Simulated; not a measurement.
## Run report: SrCa₂S₃, single-point calculation

The run: single-point calculation of SrCa₂S₃ (I4/mmm, 6 atoms in the cell). Method and program: DFT, r2SCAN, plane waves, PAW, no spin polarisation.

The structure was built on a prototype by a generator; it need not be a known phase. The geometry comes from this level: r2SCAN. It belongs to a series of runs on one base structure; here: volume +3%.

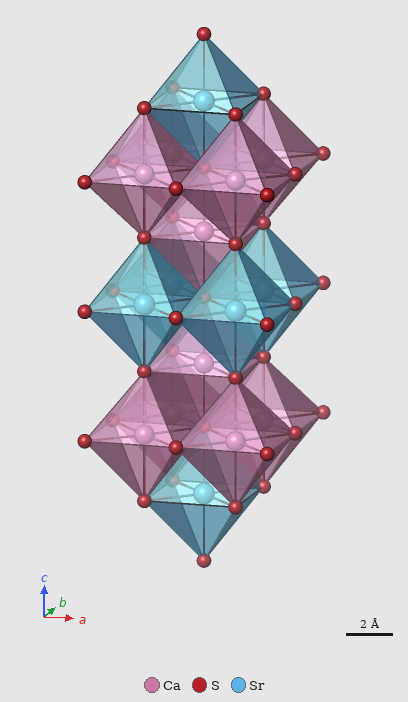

*The input geometry (polyhedral view of the cell 2 times as large as that of the calculation, set on its symmetry axes, seen slightly off an axis; polyhedra are completed across the faces of the cell). An atom can appear more than once, as a periodic image.*

The input
```yaml
crystal:
  lattice:
    - [-2.0818544884, 2.0818544884, 8.7997996991]
    - [2.0818544884, -2.0818544884, 8.7997996991]
    - [2.0818544884, 2.0818544884, -8.7997996991]
  atoms:
    - { symbol: Ca, position: [0.8318652809, 0.8318652809, 0.0] }
    - { symbol: S, position: [0.6702687175, 0.6702687175, 0.0] }
    - { symbol: Ca, position: [0.1681347191, 0.1681347191, 0.0] }
    - { symbol: S, position: [0.0, 0.0, 0.0] }
    - { symbol: Sr, position: [0.5, 0.5, 0.0] }
    - { symbol: S, position: [0.3297312825, 0.3297312825, 0.0] }
kpoints:
  mp_grid: { grid: [8, 8, 8] }
hamiltonian:
  xc: r2scan
scf:
  occupations: { method: fixed }
  n_extra_bands: 5
output:
  forces: true
  stress: true
  eigenvalues: true
```

Launched with:
```bash
dft run input.yaml --threads 2 --pin off --max-ram 3686MiB --backend cpu --events-out ev --progress --plain --runs-dir out
```

Log
```
basis.fft_grid_basis auto: the FFT boxes are laid along the combinations [[1, 0, 1], [0, 1, 1], [0, 0, 1]] of the cell's own vectors, 4.164, 4.164 and 9.279 Å long. The dense box has 32×32×72 points. Along the cell's own vectors, as sized, it would have 72×72×72, 5.06 times as many. Of the 16 symmetry operations that the crystal satisfies within crystal.symmetry.tolerance (time reversal apart; of a slab, those that keep its plane) the dense box along the cell's own vectors carries 16, and the one as laid loses 12 of those. basis.fft_grid_basis: typed keeps the cell's own vectors: state it where this run's energies or levels are differenced outside the engine with another run's, or held beside a run that keeps those vectors.
scf.n_extra_bands = 5 over 24 filled bands (N_el = 48.0): the run solves 29 bands
Engine: dft, aarch64-unknown-linux-gnu
Pseudopotentials: kind: paw
Pseudopotential: Ca, paw, valence charge 10, recommended cutoff 500 eV (meta_gga), Ca.paw
Pseudopotential: S, paw, valence charge 6, recommended cutoff 500 eV (meta_gga), S.paw
Pseudopotential: Sr, paw, valence charge 10, recommended cutoff 500 eV (meta_gga), Sr.paw
Functional definition: r2SCAN
  parameter k0 = 0.174
  parameter k1 = 0.065
  parameter a1 = 4.9479
  exchange = r2scan_x(k0 = k0, k1 = k1, a1 = a1)
  correlation = r2scan_c
Crystal: 6 atoms, lattice volume = 152.557 Å³
Basis set: ecut = 500 eV, 3857 PW (Γ), FFT grids on a1+a3, a2+a3, a3, exchange–correlation on 128×128×288 points (64 copies of the dense FFT grid, shifted against one another)
Bands: 29, of which v1, the nominal top of the filled ones, is band 24 counted from 1 (23 counted from 0)
Symmetry: 16 space group operations
Space group: I4/mmm (ITA 139), of the structure as read, at distance tolerance 5.3e-5 Å
k-points: 59 of 512
Non-local potential: Ca, projectors of the file, l = 0: 3, l = 1: 2, l = 2: 2
Non-local potential: S, projectors of the file, l = 0: 2, l = 1: 2, l = 2: 2
Non-local potential: Sr, projectors of the file, l = 0: 3, l = 1: 2, l = 2: 2
PAW form: soft (Blöchl's): semilocal exchange-correlation on the pseudo side does not see the compensation charge
PAW frozen core: Ca, regenerated for the run's functional (the file was generated under x = pbe(κ = 0.804, μ = 0.2195149727645171), c = pbe(β = 0.06672455060314922))
PAW frozen core: S, regenerated for the run's functional (the file was generated under x = pbe(κ = 0.804, μ = 0.2195149727645171), c = pbe(β = 0.06672455060314922))
PAW frozen core: Sr, regenerated for the run's functional (the file was generated under x = pbe(κ = 0.804, μ = 0.2195149727645171), c = pbe(β = 0.06672455060314922))
PAW one-centre angular grid: Ca, 302 points (default); XC on 160 Gauss nodes
PAW one-centre angular grid: S, 302 points (default); XC on 160 Gauss nodes
PAW one-centre angular grid: Sr, 302 points (default); XC on 160 Gauss nodes
Initial density: superposition of atomic densities (neutral atoms: chi_scale 0, normalization atom), corrected by the library's trained network
Initial wavefunctions: pseudopotential atomic-orbital guess
Functional: x = r2scan, c = r2scan; τ floored in thin density (d = 2e-4 eV/Å³)
SCF iter   1: F=—  HF=-9930.390314 eV  |F-HF|=—  |Δ(HF+E_count)|=         —  Δρ=4.69e-3  dr2=2.76e-2  dr2_τ=2.42e-2  ethr=1.77e-3  ⟨swp⟩=5.9  Hψ=7196  notcnv=0  defer=150
preconditioner: auto → Resta (q_TF=auto, 2.250 Å⁻¹)  ε∞=3.1  [insulator: Δε(μ)=2.951 eV  Ē_g=11.353 eV  n_scr=26 (ndim 8)  ℏωp=16.5 eV  f_vac=0.000  ε∞_Penn≈3.1]
SCF iter   2: F=—  HF=-9930.521355 eV  |F-HF|=—  |Δ(HF+E_count)|=   1.31e-1  Δρ=2.53e-3  dr2=8.28e-3  dr2_τ=2.76e-4  ethr=5.75e-5  ⟨swp⟩=3.4  Hψ=3916  notcnv=0  defer=176
SCF iter   3: F=—  HF=-9930.520250 eV  |F-HF|=—  |Δ(HF+E_count)|=   1.11e-3  Δρ=3.84e-4  dr2=1.89e-4  dr2_τ=3.89e-5  ethr=1.72e-5  ⟨swp⟩=4.1  Hψ=3241  notcnv=0  defer=178
SCF iter   4: F=—  HF=-9930.520344 eV  |F-HF|=—  |Δ(HF+E_count)|=   9.42e-5  Δρ=8.78e-5  dr2=1.77e-5  dr2_τ=2.52e-6  ethr=3.94e-7  ⟨swp⟩=2.0  Hψ=2655  notcnv=0  defer=177
SCF iter   5: F=—  HF=-9930.520503 eV  |F-HF|=—  |Δ(HF+E_count)|=   1.59e-4  Δρ=2.12e-5  dr2=5.43e-7  dr2_τ=9.42e-8  ethr=3.70e-8  ⟨swp⟩=3.0  Hψ=3108  notcnv=0  defer=172
SCF iter   6: F=-9930.520504 eV  HF=-9930.520504 eV  |F-HF|=1.28e-9  |Δ(HF+E_count)|=   5.57e-7  Δρ=4.41e-6  dr2=3.09e-8  dr2_τ=3.35e-9  ethr=2.08e-10  ⟨swp⟩=18.8  Hψ=13894  notcnv=0
SCF 1 converged in 6 iterations: F = -9930.520504 eV  dr2 = 3.09e-8
  greatest PAW one-centre occupation: 0.995 electrons in one spin orbital (limit 2), on the Ca atom at site 2 (counted from 0), in its partial waves of l = 0
```

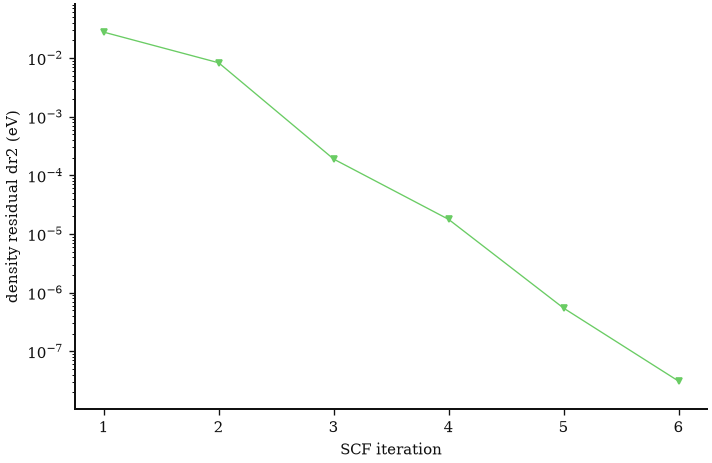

*Convergence of the self-consistent field: density residual dr2 against the SCF iteration.*

The residual falls at every step.

```
SCF converged after 6 iterations
Free energy (F): -9930.520504 eV
Harris-Foulkes:  -9930.520504 eV  (|F-HF|=1.28e-9)
Internal energy: -9930.520504 eV  (E = F + TS)
E sigma→0 (E₀):  -9930.520504 eV
Fermi energy:    5.290018 eV
--- Per-component energies (eV) ---
  E_band       = -416.847698
  E_kinetic    = 1122.821976
  E_local      = -2450.513232  (includes V_loc(G=0)·N_el)
  E_nonlocal   = 411.150913
  E_hartree    = 743.154481
  E_xc         = -716.029011
  E_vxc        = -853.624606  (∫ρ·V_xc dr)
  E_paw        = -6271.504883  (= ΣΔE_a)
  E_vpaw       = -179.064050  (= ΣTr[D̂ρ^β])
  E_aug_tail   = -0.000006  (compensation charges beyond the density's cutoff)
  E_vtau       = 46.070521  (kinetic-family band-sum trace: ∫τ·v_τ [+ j·A + Jᵃ·Aᵃ] dr)
  E_ewald      = -2768.684075
  E_core_change = -0.916667  (= ΣΔE_core)
  E_smearing   = -0.000000  (= −TS)
  E_closure    = -0.000000  (closes the sum)
  Σ components = -9930.520504   (vs F -9930.520504, Δ=0.00e0)
--- Forces (eV/Å), atoms counted from 1 ---
  atom   1  Ca     0.00000000     0.00000000    -0.02577393
  atom   2  S      0.00000000     0.00000000     0.00214548
  atom   3  Ca     0.00000000    -0.00000000     0.02577393
  atom   4  S     -0.00000000     0.00000000    -0.00000000
  atom   5  Sr     0.00000000     0.00000000    -0.00000000
  atom   6  S      0.00000000    -0.00000000    -0.00214548
  max |Σ_I F_I| component: 1.47e-17 eV/Å
--- Stress (GPa, compression-positive) ---
       -1.600661       0.000000       0.000000
        0.000000      -1.600661      -0.000000
       -0.000000      -0.000000      -1.632435
  P = ⅓ Tr σ = -1.6113 GPa (-16.113 kbar)
--- Band table (eV; the first three rows and the last of 59) ---
  k-point 0: bands = ["-35.7497", "-35.7447", "-29.0467", "-15.9028", "-15.8665", "-15.8665", "-15.8556", "-15.8480", "-15.8480", "-10.5784", "-10.4555", "-10.4555", "-6.1909", "-5.7893", "-5.6519", "3.2437", "3.3401", "4.5957", "4.5957", "4.8040", "4.8040", "5.2764", "5.2900", "5.2900", "8.5241", "8.5682", "9.7142", "9.9974", "9.9974"]
  k-point 1: bands = ["-35.7487", "-35.7444", "-29.0441", "-15.9029", "-15.8803", "-15.8729", "-15.8558", "-15.8531", "-15.8492", "-10.5719", "-10.5169", "-10.4786", "-6.0620", "-5.6674", "-5.5972", "3.2266", "3.2340", "4.2958", "4.3927", "4.4034", "4.4989", "4.5339", "5.1218", "5.1321", "9.2335", "9.2606", "9.6429", "10.2265", "10.5200"]
  k-point 2: bands = ["-35.7463", "-35.7438", "-29.0379", "-15.9060", "-15.8931", "-15.8883", "-15.8671", "-15.8654", "-15.8502", "-10.6070", "-10.5576", "-10.5342", "-5.8315", "-5.5180", "-5.5116", "3.1141", "3.1743", "3.5366", "3.7913", "4.1113", "4.1717", "4.2960", "4.8519", "4.8679", "8.9395", "10.6919", "10.7737", "10.8640", "10.9158"]
  k-point 58: bands = ["-35.7497", "-35.7447", "-29.0467", "-15.9001", "-15.8666", "-15.8666", "-15.8582", "-15.8480", "-15.8480", "-10.5806", "-10.4555", "-10.4555", "-5.9833", "-5.9708", "-5.6918", "3.3665", "4.0516", "4.1391", "4.5739", "4.5739", "5.0245", "5.0245", "5.0513", "5.0513", "8.1943", "9.4180", "9.4401", "10.2509", "10.5698"]
```

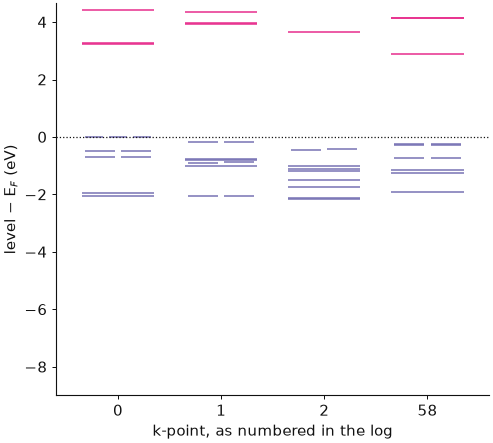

*Kohn–Sham levels near the Fermi level (dotted) at the few k-points that the log prints; levels within 0.02 eV of each other stand side by side.*

Among these points the highest filled and lowest empty levels are 2.90 eV apart, which is the gap on the mesh.

Summary

| quantity | value |
| --- | --- |
| outcome | converged |
| space group (tolerance 0.01 Å) | I4/mmm (139) |
| electrons treated | 48 |
| free energy | −9930.5205 eV |
| Fermi energy | 5.290 eV |
| gap on the k-point mesh | 2.90 eV |
| pressure | −1.61 GPa |
| largest force (length of the vector) | 0.026 eV/Å |
| hardware | 2 threads of Arm Neoverse V2, 24 GiB of memory available, shared host |
| wall time | 15 s (CPU time 30 s) |
| peak memory | 0.81 GiB |
